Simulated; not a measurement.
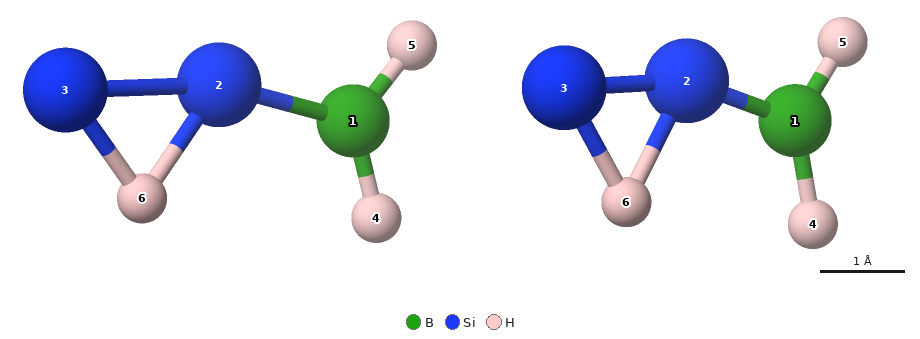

Two geometries of BSi2H3, drawn at one scale. One is the start of a relaxation, the other its converged end. Style: ball-and-stick. Shown at a tilt.

Method: RKS PBE-D4/def2-SVP. (force threshold 0.03 eV/Å; at most 250 steps)

> Which of the two is the end point?

The left one is the relaxed one. After 6 geometry steps the energy has fallen by 5.047 eV. Largest force component: 14 eV/Å at the start, 0.016 eV/Å at the end. Si3 moves most after the best rigid fit: 0.55 Å. By element the largest moves are Si 0.55 Å, H 0.41 Å, B 0.25 Å. Among the contacts that change: Si2–Si3 1.723 → 2.162 Å, B1–Si2 1.601 → 1.936 Å, B1–H5 1.146 → 1.214 Å, Si3–H6 1.641 → 1.705 Å. Bond angles that change, for instance: Si2–H6–Si3 62.7° → 78.2°, B1–Si2–H6 102.1° → 114.9°, Si2–B1–H5 107.2° → 118.9°. Cost: 11 s on 2 threads of Arm Neoverse N1, with other jobs on the host.
